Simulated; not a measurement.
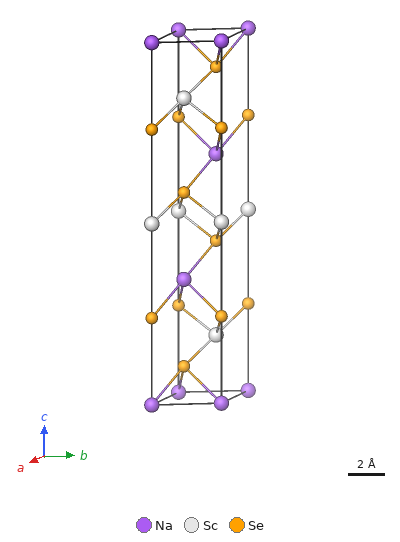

Figure 1. The input geometry (ball-and-stick view of the cell 3 times as large as that of the calculation, set on its symmetry axes, seen slightly off an axis). An atom can appear more than once, as a periodic image.

## Run report: NaScSe$_{2}$, Wannier-function calculation

System: NaScSe$_{2}$ (4 atoms in the cell).
Method: maximally localised Wannier functions of PBE bands, plane waves, PAW, no spin polarisation.

The structure was built on a prototype by a generator; it need not be a known phase. The geometry comes from this level: r2SCAN. It belongs to a series of runs on one base structure; here: anion s p.

## The input
```yaml
crystal:
  lattice:
    - [1.9633333142, 1.1335310174, 6.8793179346]
    - [-1.9633333142, 1.1335310174, 6.8793179346]
    - [0.0, -2.2670620349, 6.8793179346]
  atoms:
    - { symbol: Na, position: [1.0, 0.0, 0.0] }
    - { symbol: Sc, position: [0.5, 0.5, 0.5] }
    - { symbol: Se, position: [0.2398782091, 0.2398782091, 0.2398782091] }
    - { symbol: Se, position: [0.7601217909, 0.7601217909, 0.7601217909] }
kpoints:
  mp_grid: { grid: [6, 6, 6] }
  band_path:
    path:
      - [[0.0, 0.0, 0.0], [0.5, 0.5, 0.5], [0.815233074082, 0.184766925918, 0.5]]
      - [[0.5, -0.184766925918, 0.184766925918], [0.5, 1.545814118902e-16, -8.763959203346e-18], [0.0, 0.0, 0.0], [0.342383462959, -0.342383462959, -1.960084737464e-18]]
      - [[0.657616537041, 2.735554817457e-17, 0.342383462959], [0.5, -4.276019920228e-17, 0.5], [0.0, 0.0, 0.0]]
    npoints: 10
hamiltonian:
  xc: pbe
scf:
  occupations: { method: fixed }
  n_extra_bands: 6
output:
  forces: false
  stress: false
  eigenvalues: true
  wannier:
    kmesh: [8, 8, 8]
    projections: [{ species: Se, l: s, shell: 4 }, { species: Se, l: p, shell: 4 }]
    minimise: true
    write_hr: true
    conv_tol: 1.0e-08
    max_iter: 3000
  write_density: true
  write_potential: true
  elf: true
  volumetric_format: npy
```

## File wannier.win
```
! dft wannier90 interface
! projections by site (counted from 0) and shell: 2 4S, 3 4S, 2 4P, 3 4P
! states of the run's bands (counted from 1): 19-26
! their least projectability: 0.7826
num_bands = 8
num_wann  = 8
num_iter  = 2000
conv_tol = 1e-8
conv_window = 5
guiding_centres = true
write_hr = true

begin unit_cell_cart
Ang
       1.9633333141748883       1.1335310174311648        6.879317934602747
      -1.9633333141748883       1.1335310174311648        6.879317934602747
                      0.0        -2.26706203491233        6.879317934594508
end unit_cell_cart

begin atoms_frac
Na                       1.0                      0.0                      0.0
Sc                       0.5                      0.5                      0.5
Se              0.2398782091             0.2398782091             0.2398782091
Se              0.7601217909             0.7601217909             0.7601217909
end atoms_frac

mp_grid = 8 8 8
```

Command:
```bash
dft run input.yaml --threads 4 --pin off --max-ram 3686MiB --backend cpu --events-out ev --progress --plain --runs-dir out
```

## Output
```
basis.fft_grid_basis auto: the FFT boxes are laid along the combinations [[1, -1, 0], [0, 1, 0], [0, -1, 1]] of the cell's own vectors, 3.927, 7.243 and 3.927 Å long. The dense box has 27×50×27 points. Along the cell's own vectors, as sized, it would have 50×50×50, 3.43 times as many. Of the 12 symmetry operations that the crystal satisfies within crystal.symmetry.tolerance (time reversal apart; of a slab, those that keep its plane) the dense box along the cell's own vectors carries 12, and the one as laid loses 8 of those. basis.fft_grid_basis: typed keeps the cell's own vectors: state it where this run's energies or levels are differenced outside the engine with another run's, or held beside a run that keeps those vectors. Those combinations have planes normal to reciprocal vector 3, as the cell's own vectors have. Each planar average written beside output.write_density, output.write_potential has a row for each plane of the box: 27. The volumetric files lie along those combinations, not along the cell's own vectors: a cube or XSF file states them, and fields.json those of NumPy files.
scf.n_extra_bands = 6 over 26 filled bands (N_el = 52.0): the run solves 32 bands
Engine: dft, aarch64-unknown-linux-gnu
Pseudopotentials: kind: paw
Pseudopotential: Na, paw, valence charge 9, recommended cutoff 420 eV (normal), Na.paw
Pseudopotential: Sc, paw, valence charge 11, recommended cutoff 420 eV (normal), Sc.paw
Pseudopotential: Se, paw, valence charge 16, recommended cutoff 420 eV (normal), Se.paw
Functional definition: PBE
  parameter kappa = 0.804
  parameter beta = 0.06672455060314922
  exchange = pbe_x(kappa = kappa, mu = beta*pi^2/3)
  correlation = pbe_c(beta = beta)
Crystal: 4 atoms, lattice volume = 91.859 Å³
Basis set: ecut = 420 eV, 1793 PW (Γ), FFT grids on a1−a2, a2, −a2+a3
Bands: 32, of which v1, the nominal top of the filled ones, is band 26 counted from 1 (25 counted from 0)
Symmetry: 12 space group operations
Space group: R-3m (ITA 166), of the structure as read, at distance tolerance 4.5e-5 Å
k-points: 32 of 216
Non-local potential: Na, projectors of the file, l = 0: 3, l = 1: 2, l = 2: 1
Non-local potential: Sc, projectors of the file, l = 0: 3, l = 1: 2, l = 2: 3, l = 3: 1
Non-local potential: Se, projectors of the file, l = 0: 2, l = 1: 2, l = 2: 3, l = 3: 1
PAW form: soft (Blöchl's): semilocal exchange-correlation on the pseudo side does not see the compensation charge
PAW one-centre angular grid: Na, 110 points (default); XC on 64 Gauss nodes
PAW one-centre angular grid: Sc, 590 points (default); XC on 64 Gauss nodes
PAW one-centre angular grid: Se, 590 points (default); XC on 64 Gauss nodes
Initial density: superposition of atomic densities (neutral atoms: chi_scale 0, normalization atom), corrected by the library's trained network
Initial wavefunctions: pseudopotential atomic-orbital guess
Functional: x = pbe(κ = 0.804, μ = 0.2195149727645171), c = pbe(β = 0.06672455060314922)
SCF iter   1: F=—  HF=-14566.737480 eV  |F-HF|=—  |Δ(HF+E_count)|=         —  Δρ=5.94e-4  dr2=2.50e-4  ethr=1.77e-3  ⟨swp⟩=4.0  Hψ=3518  notcnv=0  defer=65
preconditioner: auto → Resta (q_TF=auto, 2.481 Å⁻¹)  ε∞=4.9  [insulator: Δε(μ)=1.271 eV  Ē_g=7.875 eV  n_scr=28 (ndim 8)  ℏωp=15.5 eV  f_vac=0.048  ε∞_Penn≈4.9]
SCF iter   2: F=—  HF=-14566.737233 eV  |F-HF|=—  |Δ(HF+E_count)|=   2.47e-4  Δρ=3.25e-4  dr2=7.51e-5  ethr=4.80e-7  ⟨swp⟩=2.0  Hψ=2172  notcnv=0  defer=122
SCF iter   3: F=—  HF=-14566.737326 eV  |F-HF|=—  |Δ(HF+E_count)|=   9.39e-5  Δρ=1.26e-4  dr2=1.08e-5  ethr=1.44e-7  ⟨swp⟩=2.0  Hψ=1757  notcnv=0  defer=60
SCF iter   4: F=—  HF=-14566.737331 eV  |F-HF|=—  |Δ(HF+E_count)|=   4.88e-6  Δρ=4.91e-5  dr2=2.00e-6  ethr=2.08e-8  ⟨swp⟩=2.0  Hψ=1757  notcnv=0  defer=70
SCF iter   5: F=—  HF=-14566.737332 eV  |F-HF|=—  |Δ(HF+E_count)|=   1.08e-6  Δρ=1.88e-5  dr2=4.21e-7  ethr=3.85e-9  ⟨swp⟩=2.0  Hψ=1757  notcnv=0  defer=85
SCF iter   6: F=-14566.737332 eV  HF=-14566.737332 eV  |F-HF|=2.29e-8  |Δ(HF+E_count)|=   1.27e-7  Δρ=6.10e-6  dr2=4.62e-8  ethr=1.92e-10  ⟨swp⟩=8.0  Hψ=3512  notcnv=0
SCF 1 converged in 6 iterations: F = -14566.737332 eV  dr2 = 4.62e-8
  greatest PAW one-centre occupation: 1.000 electrons in one spin orbital (limit 2), on the Se atom at site 3 (counted from 0), in its partial waves of l = 2
```

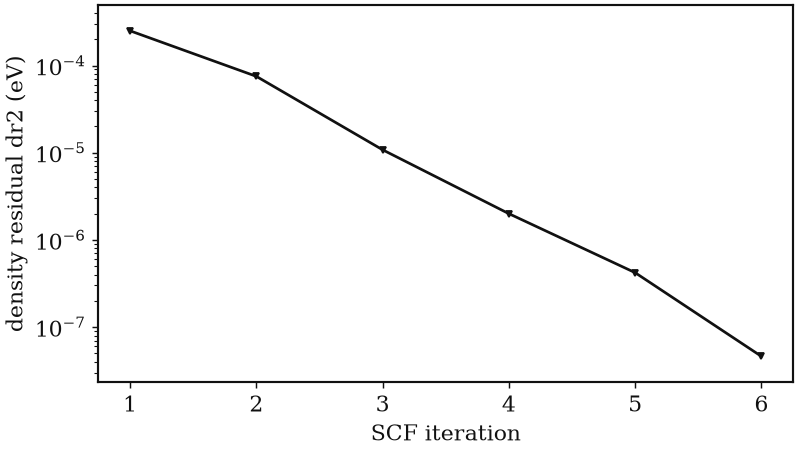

Figure 2. Convergence of the self-consistent field: density residual dr2 against the SCF iteration. The residual falls at every step.

```
NSCF: frozen V_eff on 73 k-points
NSCF: frozen V_eff on 68 k-points
the Wannier pass solved 68 of the 512 points of its mesh, and has the states at the others by symmetry: states obtained by the crystal's operations at points that were solved too leave a residual of 5.54e-13 eV (read by the count's bands and the next), within 8.33e-6 eV
SCF converged after 6 iterations
Free energy (F): -14566.737332 eV
Harris-Foulkes:  -14566.737332 eV  (|F-HF|=2.29e-8)
Internal energy: -14566.737332 eV  (E = F + TS)
E sigma→0 (E₀):  -14566.737332 eV
Fermi energy:    7.222155 eV
--- Per-component energies (eV) ---
  E_band       = -1134.126676
  E_kinetic    = 622.231783
  E_local      = -7058.507070  (includes V_loc(G=0)·N_el)
  E_nonlocal   = -997.749583
  E_hartree    = 3197.028579
  E_xc         = -355.027645
  E_vxc        = -379.966905  (∫ρ·V_xc dr)
  E_paw        = -5039.106120  (= ΣΔE_a)
  E_vpaw       = 285.806130  (= ΣTr[D̂ρ^β])
  E_aug_tail   = -0.001231  (compensation charges beyond the density's cutoff)
  E_ewald      = -4935.606045
  E_smearing   = -0.000000  (= −TS)
  E_closure    = 0.000000  (closes the sum)
  Σ components = -14566.737332   (vs F -14566.737332, Δ=0.00e0)
--- Band table (eV; the first three rows and the last of 32) ---
  k-point 0: bands = ["-44.0463", "-42.3301", "-39.1501", "-39.1501", "-39.1500", "-39.1500", "-39.1442", "-39.1442", "-39.1441", "-39.1440", "-39.1439", "-39.1439", "-20.9454", "-20.9029", "-20.9029", "-15.9647", "-15.9638", "-15.9638", "-5.3662", "-4.5031", "3.1953", "5.4910", "5.4910", "6.8176", "7.2222", "7.2222", "9.1526", "9.1526", "9.3860", "10.6873", "11.1639", "11.1639"]
  k-point 1: bands = ["-44.0461", "-42.3293", "-39.1501", "-39.1500", "-39.1499", "-39.1498", "-39.1442", "-39.1442", "-39.1441", "-39.1439", "-39.1439", "-39.1439", "-20.9419", "-20.9182", "-20.9062", "-15.9688", "-15.9649", "-15.9634", "-5.1813", "-4.4690", "3.4983", "4.9172", "5.5210", "5.8656", "6.7718", "6.8450", "9.1082", "9.5719", "9.6134", "10.5337", "11.0248", "11.9327"]
  k-point 2: bands = ["-44.0458", "-42.3277", "-39.1501", "-39.1500", "-39.1498", "-39.1494", "-39.1443", "-39.1441", "-39.1440", "-39.1439", "-39.1438", "-39.1437", "-20.9488", "-20.9346", "-20.9129", "-15.9786", "-15.9672", "-15.9610", "-4.7631", "-4.4041", "3.9075", "4.3285", "4.4792", "5.5387", "6.1257", "6.2259", "8.8704", "9.9183", "10.0790", "10.6912", "11.0628", "12.8789"]
  k-point 31: bands = ["-44.0463", "-42.3301", "-39.1501", "-39.1501", "-39.1500", "-39.1500", "-39.1442", "-39.1442", "-39.1440", "-39.1440", "-39.1439", "-39.1439", "-20.9454", "-20.9029", "-20.9029", "-15.9648", "-15.9638", "-15.9638", "-5.2450", "-4.6687", "4.0490", "5.2185", "5.5326", "5.5326", "7.1202", "7.1202", "9.1617", "9.1617", "9.5293", "11.2652", "11.2652", "12.2119"]
Wannier search: line search 1 of at most 3000: gauge-dependent spread (as the search counts it) 4.5670403 Å², largest recent change 2.5e-1 Å² and fall left 1.8e-3 Å² against conv_tol 1.0e-8 Å², 0 stops escaped
```

## File rho_z.tsv
```
# z_ang	rho[e/angstrom^3]
# format = dft-planar-average/11
# lattice	1.963333314	1.133531017	6.879317935
# lattice	-1.963333314	1.133531017	6.879317935
# lattice	0.000000000	-2.267062035	6.879317935
# sites	4
# site	11	1.963333314	1.133531017	6.879317935
# site	21	0.000000000	-0.000000000	10.318976902
# site	34	0.000000000	-0.000000000	4.950595398
# site	34	0.000000000	-0.000000000	15.687358406
0.000000	5.925688e-1
0.268268	5.661239e-1
0.536537	5.078967e-1
0.804805	4.737361e-1
1.073073	5.213064e-1
1.341342	6.499799e-1
1.609610	7.688159e-1
1.877878	7.740153e-1
2.146146	6.666721e-1
2.414415	5.400412e-1
2.682683	4.684515e-1
2.950951	4.557678e-1
3.219220	4.697122e-1
3.487488	4.833023e-1
3.755756	4.833023e-1
4.024025	4.697122e-1
4.292293	4.557678e-1
4.560561	4.684515e-1
4.828829	5.400412e-1
5.097098	6.666721e-1
5.365366	7.740153e-1
5.633634	7.688159e-1
5.901903	6.499799e-1
6.170171	5.213064e-1
6.438439	4.737361e-1
6.706708	5.078967e-1
6.974976	5.661239e-1
```

## File v_z.tsv
```
# z_ang	v_es[eV]	v_tot[eV]
# format = dft-planar-average/11
# xc	pbe
# density_cutoff_ev	1680
# datasets	Na=:simpson_from_first_knot:soft	Sc=:simpson_from_first_knot:soft	Se=:simpson_from_first_knot:soft
# lattice	1.963333314	1.133531017	6.879317935
# lattice	-1.963333314	1.133531017	6.879317935
# lattice	0.000000000	-2.267062035	6.879317935
# sites	4
# site	11	1.963333314	1.133531017	6.879317935
# site	21	0.000000000	-0.000000000	10.318976902
# site	34	0.000000000	-0.000000000	4.950595398
# site	34	0.000000000	-0.000000000	15.687358406
0.000000	4.590507e0	-4.671728e0
0.268268	4.731050e0	-4.501715e0
0.536537	5.090613e0	-4.074274e0
0.804805	5.556271e0	-3.522415e0
1.073073	5.982743e0	-2.973013e0
1.341342	6.197037e0	-2.623366e0
1.609610	6.137250e0	-2.614364e0
1.877878	5.871364e0	-2.909030e0
2.146146	5.455585e0	-3.426287e0
2.414415	4.909799e0	-4.120913e0
2.682683	4.299687e0	-4.920030e0
2.950951	3.754437e0	-5.644957e0
3.219220	3.414229e0	-6.109492e0
3.487488	3.287882e0	-6.312212e0
3.755756	3.287882e0	-6.312212e0
4.024025	3.414229e0	-6.109492e0
4.292293	3.754437e0	-5.644957e0
4.560561	4.299687e0	-4.920030e0
4.828829	4.909799e0	-4.120913e0
5.097098	5.455585e0	-3.426287e0
5.365366	5.871364e0	-2.909030e0
5.633634	6.137250e0	-2.614364e0
5.901903	6.197037e0	-2.623366e0
6.170171	5.982743e0	-2.973013e0
6.438439	5.556271e0	-3.522415e0
6.706708	5.090613e0	-4.074274e0
6.974976	4.731050e0	-4.501715e0
```

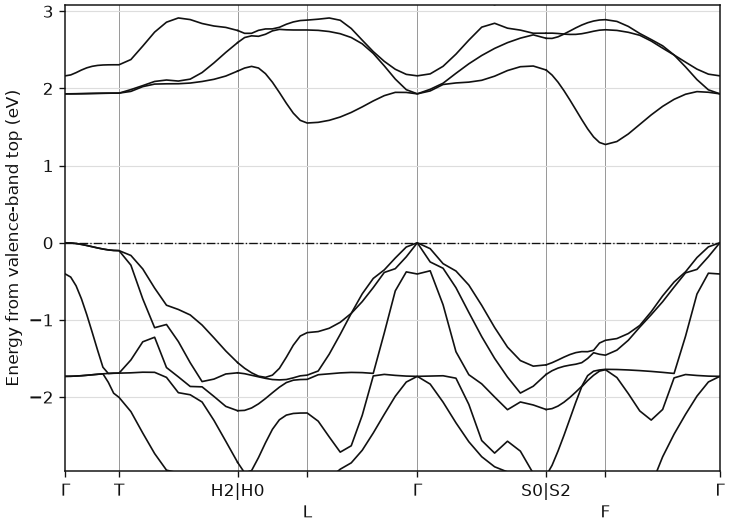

Figure 3. Band structure along Γ–T–H2|H0–L–Γ–S0|S2–F–Γ, with energies from the valence-band top. There is a gap of 1.27 eV on this path, indirect, from Γ to F.

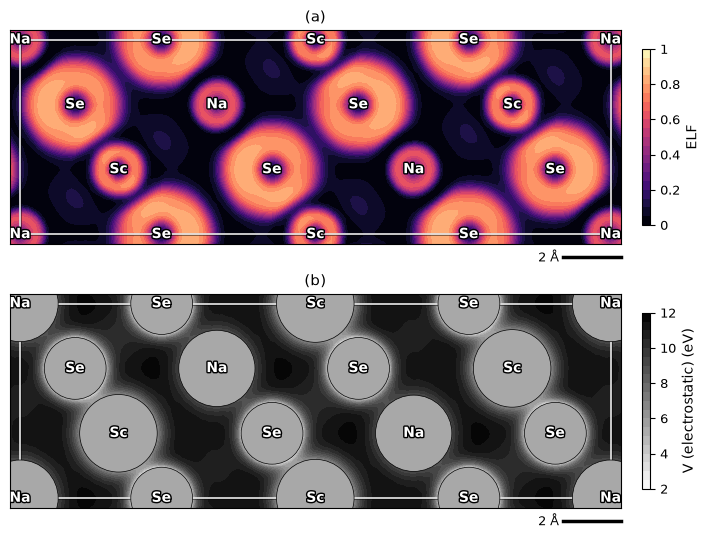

Figure 4. (a) electron localisation function; (b) electrostatic potential (local pseudopotential plus Hartree) felt by an electron on the (110) plane of the conventional cell. Grey discs, where drawn, cover atomic cores. Sc–Se (2.72 Å): the ELF is about 0.55 at the midpoint. Na–Se (2.98 Å): the ELF is about 0.50 at the midpoint, as expected for ionic bonding with no shared pair. The strong features right at Na and Sc lie inside the PAW spheres (semicore, d or f shells) and say nothing about bonding. Outside the cores the potential energy rises away from the atoms and is highest about 2.3 Å from the nearest atoms; outside the discs it spans about 9 eV, and its zero is arbitrary. Core electrons are frozen (PAW), so the fields are smoothed inside the atomic spheres.

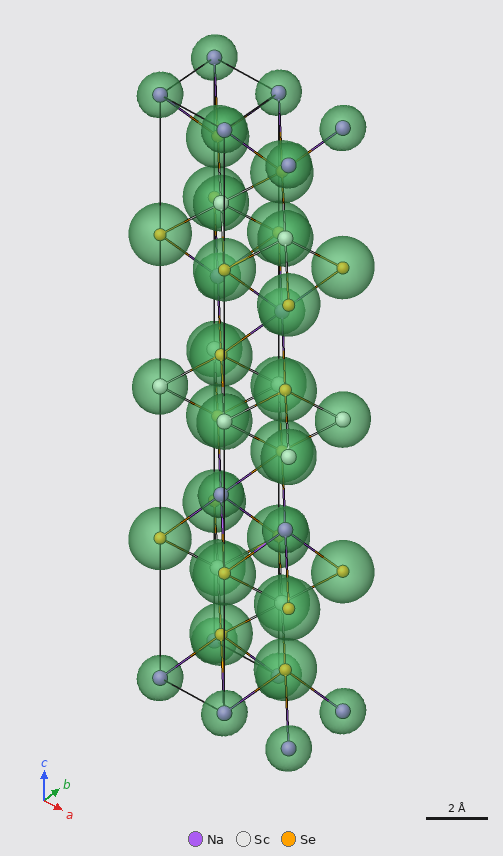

Figure 5. Isosurface of the valence charge density (pseudo) at 0.5 e/Å³ (green), seen at an oblique angle. Sticks mark near contacts. The outline is the cell set on symmetry axes. At this value the density breaks into separate islands; it holds about 80 % of the electrons treated as valence (semicore included). It is pinched off along the Sc–Se (2.72 Å) and Na–Se (2.98 Å) contacts. On the grid the lowest density along these lines, outside the cores, is 0.28 e/Å³ (Sc–Se, 2.72 Å) and 0.07 e/Å³ (Na–Se, 2.98 Å).

## Results in brief

```csv
quantity,value
outcome,converged
space group (tolerance 0.01 Å),R-3m (166)
electrons treated,52
free energy,−14566.7373 eV
total spread of the Wannier functions,15.282 Å²
Fermi energy,7.222 eV
gap on the k-point mesh,1.27 eV
hardware,"4 threads of Arm Neoverse V2, 24 GiB of memory available, shared host"
wall time,6.5 s (CPU time 24 s)
peak memory,0.8 GiB
```
